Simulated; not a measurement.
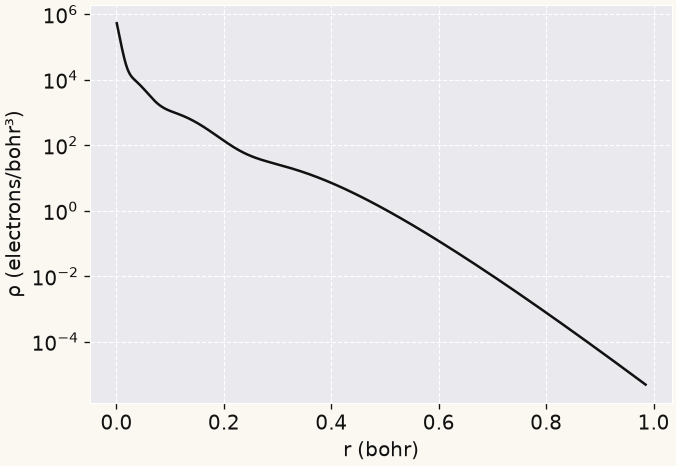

The neptunium ion Np⁶⁰⁺; electrons: [Ar] 3d10 4s2 4p3 (high spin). Method: non-relativistic Kohn-Sham, r2SCAN, spin-polarised, spherical densities, point nucleus; computed with the in-house radial solver.

```
Z 93
configuration [Ar] 3d10 4s2 4p3
relativity non-relativistic
functional r2scan,r2scan
spin polarised
nucleus point
```

The plot shows the electron density ρ(r) on a logarithmic scale.

**What does the plot show?**

The density falls from 530000 electrons/bohr³ at the inner end (r = 0.00054 bohr) to 0.001 at r = 0.790 bohr, a common measure of the size of an atom or ion. At the nucleus d ln ρ/dr is −190 per bohr, near the cusp value −2Z = −186. The steps in the slope mark the shells; the radial density has its minima at 0.021 and 0.086 bohr.

The run behind this took 0.14 s on one thread (processor not recorded).
